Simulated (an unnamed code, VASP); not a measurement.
## Te2Mo (MoTe2 monolayer): VASP beside the unnamed code

Aim: how closely do two programs agree when they are given the same cell, functional and k mesh?

Program: the unnamed code. Level of theory: plane waves, with VASP 6.6.1 beside it; band structure at PBE and single point at PBE. Results are calculated unless marked as measured.

## (1) Set-up

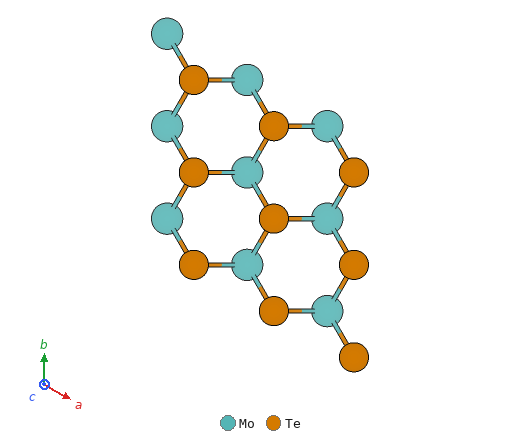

Start, viewed from above; molybdenum teal, tellurium orange. 3×3×1 cells are drawn.

The cell holds 3 atoms: 1 Mo and 2 Te. Cell: a = 3.550 Å, b = 3.550 Å, c = 12.000 Å, α = 90.0°, β = 90.0°, γ = 120.0°. Vacuum lies along c.

## (2) the unnamed code: band structure, PBE

The unnamed code runs on its default PAW (the set named soft_2) files.

Levels along a path test the potential and the projectors away from the mesh points.

The input, input.yaml:

```yaml
crystal:
  lattice:
    - [3.55, 0.0, 0.0]
    - [-1.775, 3.0743901834, 0.0]
    - [0.0, 0.0, 12.0]
  atoms:
    - { symbol: Mo, position: [0.3333333333, 0.6666666667, 0.5] }
    - { symbol: Te, position: [0.6666666667, 0.3333333333, 0.6508765971] }
    - { symbol: Te, position: [0.6666666667, 0.3333333333, 0.3491234029] }
hamiltonian:
  xc: pbe
  pseudopotentials: { kind: paw }
kpoints:
  mp_grid: { grid: [9, 9, 1] }
  band_path:
    path:
      - [0.0, 0.0, 0.0]
      - [0.13636, 0.0, 0.0]
      - [0.31818, 0.0, 0.0]
      - [0.5, 0.0, 0.0]
      - [0.4697, 0.06061, 0.0]
      - [0.40909, 0.18182, 0.0]
      - [0.34848, 0.30303, 0.0]
      - [0.30303, 0.30303, 0.0]
      - [0.18182, 0.18182, 0.0]
      - [0.06061, 0.06061, 0.0]
      - [0.0, 0.0, 0.0]
      - [0.0, 0.0, 0.18182]
      - [0.0, 0.0, 0.36364]
      - [0.0, 0.0, 0.5]
      - [0.13636, 0.0, 0.5]
      - [0.31818, 0.0, 0.5]
      - [0.5, 0.0, 0.5]
      - [0.4697, 0.06061, 0.5]
      - [0.40909, 0.18182, 0.5]
      - [0.34848, 0.30303, 0.5]
      - [0.33333, 0.33333, 0.5]
      - [0.30303, 0.30303, 0.5]
      - [0.18182, 0.18182, 0.5]
      - [0.06061, 0.06061, 0.5]
      - [0.5, 0.0, 0.5]
      - [0.5, 0.0, 0.31818]
      - [0.5, 0.0, 0.13636]
      - [0.5, 0.0, 0.0]
      - [0.33333, 0.33333, 0.13636]
      - [0.33333, 0.33333, 0.31818]
      - [0.33333, 0.33333, 0.5]
    npoints: 1
scf:
  occupations: { method: gaussian, width: 0.01 }
  n_extra_bands: 7
output:
  forces: true
  eigenvalues: true
```

Command:

```sh
> dft run input.yaml --threads 2 --pin off --max-ram 4608MiB --backend cpu --events-out ev --progress --plain --runs-dir out
```

Numbers of over 12 decimals in the logs are rounded to 6 here.

Log:

```text
scf.n_extra_bands = 7 over 23 filled bands (N_el = 46.0): the run solves 30 bands
Engine: dft, aarch64-unknown-linux-gnu
Pseudopotentials: kind: paw
Pseudopotential: Mo, paw, valence charge 14, recommended cutoff 420 eV (normal), Mo.paw
Pseudopotential: Te, paw, valence charge 16, recommended cutoff 420 eV (normal), Te.paw
Functional definition: PBE
  parameter kappa = 0.804
  parameter beta = 0.066725
  exchange = pbe_x(kappa = kappa, mu = beta*pi^2/3)
  correlation = pbe_c(beta = beta)
Crystal: 3 atoms, lattice volume = 130.969 Å³
Basis set: ecut = 420 eV, 2543 PW (Γ), exchange–correlation on 48×48×162 points (8 copies of the dense FFT grid, shifted against one another)
Bands: 30, of which v1, the nominal top of the filled ones, is band 23 counted from 1 (22 counted from 0)
Symmetry: 12 space group operations
Space group: P-6m2 (ITA 187), of the structure as read, at distance tolerance 5.1e-5 Å
k-points: 12 of 81 (time reversal used)
Non-local potential: Mo, projectors of the file, l = 0: 3, l = 1: 2, l = 2: 2, l = 3: 1
Non-local potential: Te, projectors of the file, l = 0: 2, l = 1: 2, l = 2: 2, l = 3: 2
PAW form: soft (Blöchl's): semilocal exchange-correlation on the pseudo side does not see the compensation charge
PAW one-centre angular grid: Mo, 590 points (default); XC on 64 Gauss nodes
PAW one-centre angular grid: Te, 590 points (default); XC on 64 Gauss nodes
Initial density: superposition of atomic densities (neutral atoms: chi_scale 0, normalization atom), corrected by the library's trained network
Initial wavefunctions: pseudopotential atomic-orbital guess
Functional: x = pbe(κ = 0.804, μ = 0.219515), c = pbe(β = 0.066725)
SCF iter   1: F=—  HF=-18916.720691 eV  |F-HF|=—  |Δ(HF+E_count)|=         —  Δρ=3.63e-3  dr2=6.08e-3  ethr=1.77e-3  ⟨swp⟩=8.1  Hψ=1785  notcnv=0
preconditioner: auto → Resta (q_TF=auto, 2.292 Å⁻¹)  ε∞=3.8  [insulator: Δε(μ)=1.105 eV  Ē_g=8.220 eV  σ=0.010 eV  W_gap=1.00  n_scr=26 (ndim 8)  ℏωp=13.8 eV  f_vac=0.412  D(μ)=0.00/eV (n_scr^D=0)  ε∞_Penn≈3.8  vacuum switching on, ρ_ref=4.9e-3 e/Å³]
SCF iter   2: F=—  HF=-18916.725502 eV  |F-HF|=—  |Δ(HF+E_count)|=   4.81e-3  Δρ=2.00e-3  dr2=1.85e-3  ethr=1.32e-5  ⟨swp⟩=3.7  Hψ=865  notcnv=0  defer=27
SCF iter   3: F=—  HF=-18916.727908 eV  |F-HF|=—  |Δ(HF+E_count)|=   2.41e-3  Δρ=2.89e-4  dr2=2.57e-4  ethr=4.02e-6  ⟨swp⟩=3.0  Hψ=514  notcnv=0  defer=27
SCF iter   4: F=—  HF=-18916.727940 eV  |F-HF|=—  |Δ(HF+E_count)|=   3.15e-5  Δρ=2.49e-4  dr2=2.15e-4  ethr=5.59e-7  ⟨swp⟩=3.0  Hψ=666  notcnv=0  defer=27
SCF iter   5: F=—  HF=-18916.727915 eV  |F-HF|=—  |Δ(HF+E_count)|=   2.42e-5  Δρ=5.85e-5  dr2=5.53e-6  ethr=4.68e-7  ⟨swp⟩=1.9  Hψ=345  notcnv=0  defer=27
SCF iter   6: F=—  HF=-18916.727918 eV  |F-HF|=—  |Δ(HF+E_count)|=   2.31e-6  Δρ=1.87e-5  dr2=9.04e-7  ethr=1.20e-8  ⟨swp⟩=2.0  Hψ=462  notcnv=0  defer=27
SCF iter   7: F=—  HF=-18916.727918 eV  |F-HF|=—  |Δ(HF+E_count)|=   3.92e-7  Δρ=5.72e-6  dr2=1.78e-7  ethr=1.97e-9  ⟨swp⟩=2.0  Hψ=447  notcnv=0  defer=27
SCF iter   8: F=-18916.727918 eV  HF=-18916.727918 eV  |F-HF|=6.37e-9  |Δ(HF+E_count)|=   1.56e-8  Δρ=1.08e-6  dr2=2.87e-9  ethr=2.17e-10  ⟨swp⟩=11.7  Hψ=1525  notcnv=0
SCF 1 converged in 8 iterations: F = -18916.727918 eV  dr2 = 2.87e-9
  greatest PAW one-centre occupation: 0.998 electrons in one spin orbital (limit 2), on the Mo atom at site 0 (counted from 0), in its partial waves of l = 0
NSCF: frozen V_eff on 31 k-points
SCF converged after 8 iterations
Free energy (F): -18916.727918 eV
Harris-Foulkes:  -18916.727918 eV  (|F-HF|=6.37e-9)
Internal energy: -18916.727918 eV  (E = F + TS)
E sigma→0 (E₀):  -18916.727918 eV
Fermi energy:    5.519209 eV
--- Per-component energies (eV) ---
  E_band       = -907.746148
  E_kinetic    = 802.816257
  E_local      = -13263.768422  (includes V_loc(G=0)·N_el)
  E_nonlocal   = -476.426312
  E_hartree    = 6686.015699
  E_xc         = -431.995659
  E_vxc        = -437.213603  (∫ρ·V_xc dr)
  E_paw        = -12526.921807  (= ΣΔE_a)
  E_vpaw       = -905.181145  (= ΣTr[D̂ρ^β])
  E_aug_tail   = -0.000313  (compensation charges beyond the density's cutoff)
  E_ewald      = 293.552639
  E_smearing   = -0.000000  (= −TS)
  E_closure    = 0.000000  (closes the sum)
  Σ components = -18916.727918   (vs F -18916.727918, Δ=0.00e0)
--- Forces (eV/Å), atoms counted from 1 ---
  atom   1  Mo    -0.00000000    -0.00000000     0.00000000
  atom   2  Te     0.00000000     0.00000000    -0.00953431
  atom   3  Te     0.00000000     0.00000000     0.00953431
  max |Σ_I F_I| component: 6.94e-18 eV/Å
--- Band table (eV; the first three rows and the last of 12) ---
  k-point 0: bands = [... 19 lower, 3.3456, 4.1105, 4.1105, 4.5012, 8.0253, 8.0253, 8.2938, 8.2938, ... 3 higher]
  k-point 1: bands = [... 19 lower, 3.4817, 3.8958, 4.2155, 4.4817, 7.4348, 7.4441, 7.9521, 8.1601, ... 3 higher]
  k-point 2: bands = [... 19 lower, 3.4323, 3.8474, 3.9423, 4.2809, 6.5540, 7.1142, 7.2761, 8.3974, ... 3 higher]
  k-point 11: bands = [... 19 lower, 2.0527, 2.0620, 3.2396, 4.9742, 6.0643, 6.8413, 7.4767, 8.9888, ... 3 higher]
```

Elapsed: 10 s, on 2 threads of Arm Neoverse N1, shared host; peak memory 0.36 GiB; 19 s of CPU time.

The column dr2 measures how far the density is from self-consistency, as an energy; F and HF (Harris–Foulkes) agree once it is small.

## (3) VASP: band structure, PBE

The same cell, functional, mesh and smearing now go to VASP, with its own data sets and cutoff.

Lines of VASP's logs that name or quote its potential files are left out.

The input, INCAR:

```
SYSTEM = Te2Mo
PREC = Accurate
ENCUT = 370
EDIFF = 1E-08
NELM = 100
ISMEAR = 0
SIGMA = 0.01
LREAL = .FALSE.
ALGO = Normal
GGA = PE
NBANDS = 19
LASPH = .TRUE.
LORBIT = 11
LWAVE = .TRUE.
LCHARG = .FALSE.
KPAR = 8
```

The input, POSCAR:

```
Te2Mo
1.0
    3.5500000000      0.0000000000      0.0000000000
   -1.7750000000      3.0743901834      0.0000000000
    0.0000000000      0.0000000000     12.0000000000
Mo Te
1 2
Direct
    0.3333333333      0.6666666667      0.5000000000
    0.6666666667      0.3333333333      0.6508765971
    0.6666666667      0.3333333333      0.3491234029
```

The input, KPOINTS:

```
Automatic mesh
0
Gamma
9 9 1
0 0 0
```

The input, KPOINTS_OPT:

```
Line mode
12
Line-mode
Reciprocal
  0.00000000   0.00000000   0.00000000 GAMMA
  0.50000000   0.00000000   0.00000000 M

  0.50000000   0.00000000   0.00000000 M
  0.33333333   0.33333333   0.00000000 K

  0.33333333   0.33333333   0.00000000 K
  0.00000000   0.00000000   0.00000000 GAMMA

  0.00000000   0.00000000   0.00000000 GAMMA
  0.00000000   0.00000000   0.50000000 A

  0.00000000   0.00000000   0.50000000 A
  0.50000000   0.00000000   0.50000000 L

  0.50000000   0.00000000   0.50000000 L
  0.33333333   0.33333333   0.50000000 H

  0.33333333   0.33333333   0.50000000 H
  0.00000000   0.00000000   0.50000000 A

  0.50000000   0.00000000   0.50000000 L
  0.50000000   0.00000000   0.00000000 M

  0.33333333   0.33333333   0.00000000 K
  0.33333333   0.33333333   0.50000000 H
```

PAW data sets: Mo_sv_GW and Te_GW (PBE family, release 64).

Command:

```sh
> mpirun -np 8 vasp_std
```

Log:

```text
[banner, memory and clock lines left out]
running    8 mpi-ranks, on    1 nodes
 distrk:  each k-point on    1 cores,    8 groups
 distr:  one band on    1 cores,    1 groups

 POSCAR found type information on POSCAR MoTe
 POSCAR found :  2 types and       3 ions
|                                                                             |
|           W    W    AA    RRRRR   N    N  II  N    N   GGGG   !!!           |
|           W    W   A  A   R    R  NN   N  II  NN   N  G    G  !!!           |
|           W    W  A    A  R    R  N N  N  II  N N  N  G       !!!           |
|           W WW W  AAAAAA  RRRRR   N  N N  II  N  N N  G  GGG   !            |
|           WW  WW  A    A  R   R   N   NN  II  N   NN  G    G                |
|           W    W  A    A  R    R  N    N  II  N    N   GGGG   !!!           |
|                                                                             |
|     For optimal performance we recommend to set                             |
|       NCORE = 2 up to number-of-cores-per-socket                            |
|     NCORE specifies how many cores store one orbital (NPAR=cpu/NCORE).      |
|     This setting can greatly improve the performance of VASP for DFT.       |
|     The default, NCORE=1 might be grossly inefficient on modern             |
|     multi-core architectures or massively parallel machines. Do your        |
|     Unfortunately you need to use the default for GW and RPA                |
|     calculations (for HF NCORE is supported but not extensively tested      |
|     yet).                                                                   |
|                                                                             |

 LDA part: xc-table for (Slater+PW92), standard interpolation
 POSCAR, INCAR and KPOINTS ok, starting setup
 FFT: planning ... GRIDC
 FFT: planning ... GRID_SOFT
 FFT: planning ... GRID
 WAVECAR not read
 entering main loop
       N       E                     dE             d eps       ncg     rms          rms(c)
DAV:   1     0.164464518850E+03    0.16446E+03   -0.11009E+04   560   0.892E+02
DAV:   2    -0.435173582969E+01   -0.16882E+03   -0.16513E+03   679   0.329E+02
DAV:   3    -0.204074640845E+02   -0.16056E+02   -0.15911E+02   680   0.936E+01
DAV:   4    -0.211588443509E+02   -0.75138E+00   -0.74661E+00   792   0.249E+01
DAV:   5    -0.211749323241E+02   -0.16088E-01   -0.16056E-01   685   0.341E+00    0.876E+00
DAV:   6    -0.200888487097E+02    0.10861E+01   -0.30118E+01   727   0.343E+01    0.626E+00
DAV:   7    -0.188794312811E+02    0.12094E+01   -0.95198E+00   694   0.194E+01    0.238E+00
DAV:   8    -0.188268950920E+02    0.52536E-01   -0.63290E-01   650   0.573E+00    0.530E-01
DAV:   9    -0.188205688370E+02    0.63263E-02   -0.36634E-02   712   0.168E+00    0.213E-01
DAV:  10    -0.188188157242E+02    0.17531E-02   -0.81044E-03   701   0.820E-01    0.734E-02
DAV:  11    -0.188186359821E+02    0.17974E-03   -0.16210E-03   688   0.347E-01    0.578E-02
DAV:  12    -0.188184685604E+02    0.16742E-03   -0.13836E-03   657   0.231E-01    0.395E-02
DAV:  13    -0.188185829923E+02   -0.11443E-03   -0.37575E-04   582   0.161E-01    0.146E-02
DAV:  14    -0.188186141733E+02   -0.31181E-04   -0.30459E-05   560   0.436E-02    0.508E-03
DAV:  15    -0.188186190065E+02   -0.48331E-05   -0.61060E-06   647   0.165E-02    0.213E-03
DAV:  16    -0.188186201505E+02   -0.11440E-05   -0.90794E-07   598   0.520E-03    0.584E-04
DAV:  17    -0.188186202059E+02   -0.55396E-07   -0.11603E-07   690   0.209E-03    0.208E-04
DAV:  18    -0.188186201979E+02    0.79763E-08   -0.10045E-08   488   0.598E-04
   1 F= -.18818620E+02 E0= -.18818620E+02  d E =-.157489-132
 Start KPOINTS_OPT (optional k-point list driver)
k-point batch [1-12\108]
       N       E                     dE             ncg
DAV:   1    -0.194192280235E+04   -0.60542E+04      592
DAV:   2    -0.386622732305E+04   -0.19243E+04      688
DAV:   3    -0.408105278421E+04   -0.21483E+03      704
DAV:   4    -0.409170446480E+04   -0.10652E+02      736
DAV:   5    -0.409191296710E+04   -0.20850E+00      668
DAV:   6    -0.409192179101E+04   -0.88239E-02      784
DAV:   7    -0.409192194708E+04   -0.15607E-03      661
DAV:   8    -0.409192195660E+04   -0.95266E-05      728
DAV:   9    -0.409192195675E+04   -0.14096E-06      661
DAV:  10    -0.409192195675E+04   -0.86052E-08      605
[...]
k-point batch [97-108\108]
       N       E                     dE             ncg
DAV:   1    -0.217189092528E+04   -0.12043E+05      592
DAV:   2    -0.397896275472E+04   -0.18071E+04      654
DAV:   3    -0.415214524915E+04   -0.17318E+03      704
DAV:   4    -0.416110244173E+04   -0.89572E+01      736
DAV:   5    -0.416138994400E+04   -0.28750E+00      681
DAV:   6    -0.416139948177E+04   -0.95378E-02      716
DAV:   7    -0.416139985650E+04   -0.37473E-03      686
DAV:   8    -0.416139987048E+04   -0.13986E-04      719
DAV:   9    -0.416139987090E+04   -0.41231E-06      668
DAV:  10    -0.416139987091E+04   -0.11673E-07      583
DAV:  11    -0.416139987091E+04   -0.13379E-08      526
 writing wavefunctions
```

From OUTCAR (step 3):

```text
ion  position               nearest neighbor table
   1  0.333  0.667  0.500-   2 2.73   3 2.73   2 2.73   3 2.73   2 2.73   3 2.73
   2  0.667  0.333  0.651-   1 2.73   1 2.73   1 2.73   3 3.62
   3  0.667  0.333  0.349-   1 2.73   1 2.73   1 2.73   2 3.62

  LATTYP: Found a hexagonal cell.
 ALAT       =     3.5500000000
 C/A-ratio  =     3.3802816901

 Subroutine GETGRP returns: Found 12 space group operations
 (whereof 12 operations were pure point group operations)

The static configuration has the point symmetry D_3h.

 Found     12 irreducible k-points:

   k-points           NKPTS =     12   k-points in BZ     NKDIM =     12   number of bands    NBANDS=     19

   dimension x,y,z NGX =    24 NGY =   24 NGZ =   80
   dimension x,y,z NGXF=    48 NGYF=   48 NGZF=  160

   ENCUT  =  370.0 eV  27.19 Ry    5.21 a.u.   5.57  5.57 18.82*2*pi/ulx,y,z

   NELECT =      26.0000    total number of electrons

 k-points in reciprocal lattice and weights: Automatic mesh
   0.00000000  0.00000000  0.00000000       0.012
   0.11111111 -0.00000000  0.00000000       0.074
   0.22222222  0.00000000  0.00000000       0.074
   0.33333333 -0.00000000  0.00000000       0.074
   0.44444444  0.00000000  0.00000000       0.074
   0.11111111  0.11111111  0.00000000       0.074
   0.22222222  0.11111111  0.00000000       0.148
   0.33333333  0.11111111  0.00000000       0.148
   0.44444444  0.11111111  0.00000000       0.074
   0.22222222  0.22222222  0.00000000       0.074
   0.33333333  0.22222222  0.00000000       0.148
   0.33333333  0.33333333  0.00000000       0.025

 average (electrostatic) potential at core
       1-104.1297       2 -91.6746       3 -91.6746

 E-fermi :   2.6505

 k-point     1 :       0.0000    0.0000    0.0000
  band No.  band energies     occupation
    ...
      9       0.8454      2.00000
     10       0.8454      2.00000
     11       1.6105      2.00000
     12       1.6105      2.00000
     13       2.0068      2.00000
     14       5.5319      0.00000
     15       5.5319      0.00000
     16       5.8037      0.00000
     17       5.8037      0.00000
     18       6.3289      0.00000
    ...

 k-point     2 :       0.1111   -0.0000    0.0000
  band No.  band energies     occupation
    ...
      9       0.4765      2.00000
     10       0.9817      2.00000
     11       1.3959      2.00000
     12       1.7203      2.00000
     13       1.9874      2.00000
     14       4.9404      0.00000
     15       4.9526      0.00000
     16       5.4611      0.00000
     17       5.6673      0.00000
     18       6.6066      0.00000
    ...

 k-point     3 :       0.2222    0.0000    0.0000
  band No.  band energies     occupation
    ...
      9      -0.2047      2.00000
     10       0.9326      2.00000
     11       1.3482      2.00000
     12       1.4536      2.00000
     13       1.7859      2.00000
     14       4.0604      0.00000
     15       4.6176      0.00000
     16       4.7834      0.00000
     17       5.9058      0.00000
     18       7.1026      0.00000
    ...

  Total       -0.0790772     -0.0790772     -0.1386213      0.0000000      0.0000000      0.0000000
  in kB       -0.9673710     -0.9673710     -1.6957892      0.0000000      0.0000000      0.0000000
  external PRESSURE =      -1.2101771 kB  Pullay stress =       0.0000000 kB

  energy-cutoff  :      370.00
  volume of cell :      130.97
      direct lattice vectors                 reciprocal lattice vectors
     3.550000000  0.000000000  0.000000000     0.281690141  0.162633879  0.000000000
    -1.775000000  3.074390183  0.000000000     0.000000000  0.325267757  0.000000000
     0.000000000  0.000000000 12.000000000     0.000000000  0.000000000  0.083333333

 POSITION                                       TOTAL-FORCE (eV/Angst)
 -----------------------------------------------------------------------------------
     -0.00000      2.04959      6.00000        -0.000000     -0.000000     -0.000000
      1.77500      1.02480      7.81052         0.000000      0.000000     -0.020205
      1.77500      1.02480      4.18948         0.000000     -0.000000      0.020205
 -----------------------------------------------------------------------------------
    total drift:                                0.000001     -0.000001     -0.000000

  FREE ENERGIE OF THE ION-ELECTRON SYSTEM (eV)
  ---------------------------------------------------
  free  energy   TOTEN  =       -18.8186201979 eV

  energy  without entropy=      -18.8186201979  energy(sigma->0) =      -18.81862020

 total charge
# of ion       s       p       d       f       tot
--------------------------------------------------
    1        2.089   5.986   3.128   0.012  11.215
    2        1.606   2.530   0.112   0.000   4.248
    3        1.606   2.530   0.112   0.000   4.248
--------------------------------------------------
tot          5.301  11.046   3.351   0.012  19.710

[... 3 further parts left out ...]
```

(Continued in part 2 of 2.)

[Lines on the potential files, build, host, timing and source positions are cut from VASP's logs without a mark.]

[Logs are printed without paths, hosts, clocks, repeated set-up lines and the standing remarks that a program may print on its own settings, such as how far it seeks lower states.]

[Hosts, paths, dates, database ids (printed as entryN), source tags and the programs' standing remarks are cut or masked in the printed files.]
